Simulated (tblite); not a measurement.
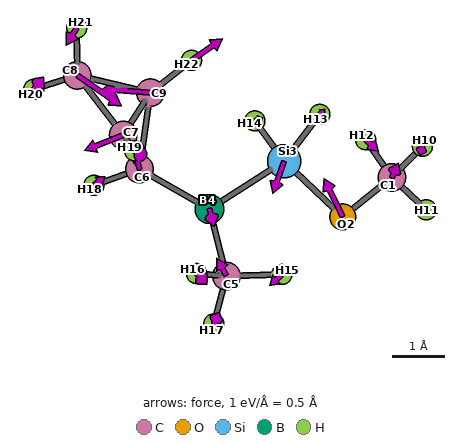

Starting geometry of C6H13BOSi with the computed forces as purple arrows. Style: ball-and-stick. Shown at a tilt.

All numbers below come from tblite 0.8.0, GFN2-xTB geometry optimisation, gas phase. 

> Is this structure relaxed? If not, where do the atoms go?

It isn't relaxed: the largest force vector, on C9, is 2.44 eV/Å. The final displacements have little in common with the starting forces (cosine between the two patterns 0.04). H19 moves most after the best rigid fit: 2.14 Å. By element the largest moves are H 2.14 Å, C 0.94 Å, O 0.45 Å, Si 0.32 Å, B 0.14 Å. Some distances before and after: O2–Si3 1.699 → 1.635 Å, C7–C9 1.410 → 1.464 Å, C8–C9 1.549 → 1.496 Å, C7–C8 1.543 → 1.496 Å. Bond angles that change, for instance: C1–O2–Si3 106.9° → 126.8°, H13–Si3–H14 109.3° → 100.8°, B4–Si3–H14 108.8° → 117.1°. Among other motions, torsion angles change about B4–C6 by about 80°, B4–C5 by about 50°, Si3–B4 by about 30°. After 160 geometry steps the energy has fallen by 23.2 kcal/mol. The run took 2.5 s on 1 thread of Arm Neoverse N1, on a shared host.
